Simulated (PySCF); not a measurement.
```xyz
2

Pa    0.0000    0.0000   -0.1014
N     0.0000    0.0000    1.6726
```

All numbers below come from PySCF, PBE0/ANO-RCC-VDZP, spin-free X2C-1e, Gaussian nucleus, at a bond length of 1.774 Å.

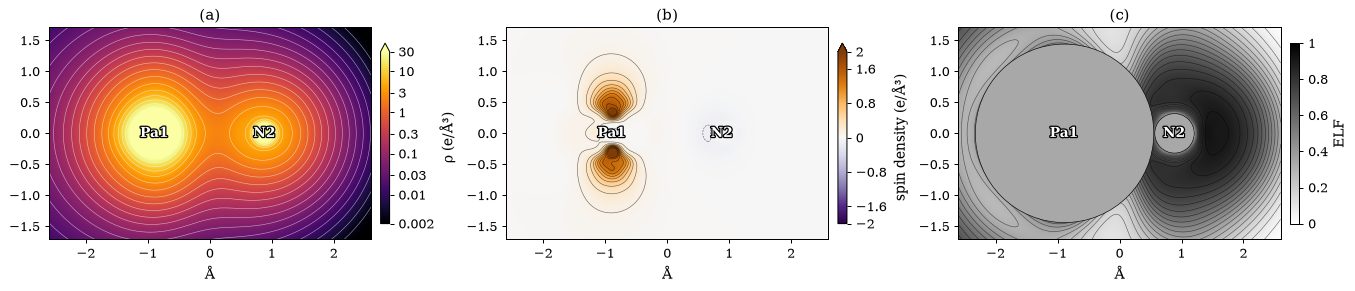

PaN (triplet). (a) electron density; (b) spin density; (c) ELF on a plane that holds the molecular axis. Grey discs cover the atomic cores in the ELF map.

### What do the fields say about this system?

- The section cuts through Pa and N sites.
- Pa–N (1.77 Å): the density is about 2.4 e/Å³ at the midpoint; the ELF peaks at about 0.80 in the valence shell of N, 0.6 Å from its nucleus, and is about 0.55 at the midpoint.
- The unpaired spin (2 electrons) lies mostly on Pa1 (about 2.1), in electrons by Hirshfeld's partition, with opposite, polarisation-induced spin on N2.
